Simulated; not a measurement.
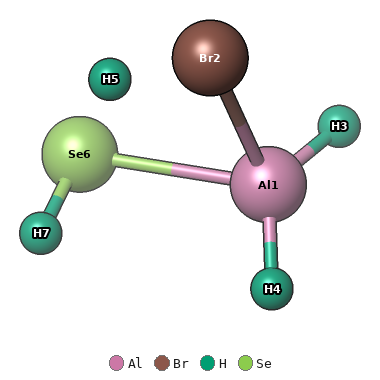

The system is the reacting system AlBrH₄Se; the picture shows the reference structure. The first coordinate is: distance Br2–H5 (bond that forms); the second: distance H5–Se6 (bond that breaks). Relaxed at each point: all other coordinates. The scan uses an 8 × 8 grid. Points are written as (first, second). All energies are given in kcal/mol relative to the lowest grid point. The reference is spin-restricted, so regions where a bond is pulled apart into radicals lie too high. Theory: RKS BHLYP-D4/def2-SVP.

Its coordinates:

```xyz
7

Al   -0.6305   -0.9678    0.1170
Br    1.6843   -0.7938   -1.4722
H    -1.8033   -1.3209   -0.8441
H    -0.2028   -1.5166    1.5106
H     0.9540    0.9708   -0.9014
Se   -0.4457    1.8402    0.2149
H     0.4440    1.7883    1.3752
```

Range: distance Br2–H5 (bond that forms) from 1.359 to 3.159 Å; distance H5–Se6 (bond that breaks) from 1.359 to 2.559 Å.

### Predict the map.

The lowest grid point is at (3.159 Å, 1.464 Å). It lies at the edge of the scanned range, so the true minimum may lie outside. Some other grid points that lie below all their computed neighbours, which need not make them true minima: (1.517 Å, 2.349 Å) (20 kcal/mol higher). The highest grid point, (1.359 Å, 1.359 Å), lies 96 kcal/mol above the lowest. On the interpolated surface the lowest path from the side where the first distance is long, (3.159 Å, 1.464 Å), to the side where the second distance is long, about (1.44 Å, 2.56 Å), has its top at about (1.57 Å, 2.01 Å), about 20 kcal/mol above the start and 1.4 kcal/mol above the end.

```csv
"second ↓, first →",1.359,1.517,1.735,1.983,2.253,2.541,2.844,3.159
2.559,20,20,33,50,65,75,79,81
2.349,22,20,30,43,55,62,65,66
2.147,25,20,26,35,43,47,49,49
1.955,30,21,21,26,30,32,32,32
1.775,38,24,18,17,18,17,17,16
1.610,52,31,18,12,8,7,5,5
1.464,73,45,24,12,6,3,1,0
1.359,96,61,34,19,11,7,4,3
```

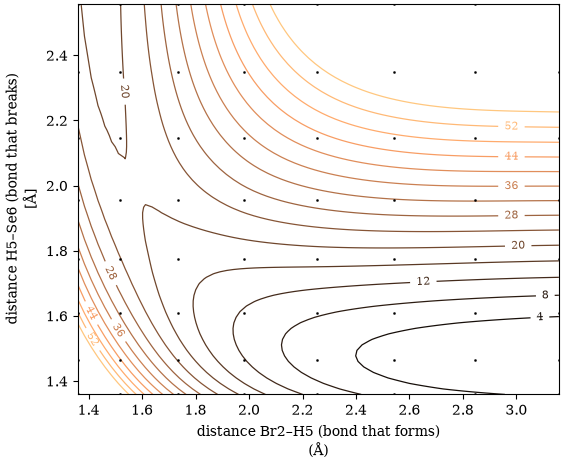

The picture shows contour lines labelled in kcal/mol (none above 56), dots at the grid points. Between grid points the surface is interpolated.

Time for the 64 points that were run: 22 min on 1 thread of Arm Neoverse V1, on a shared host.
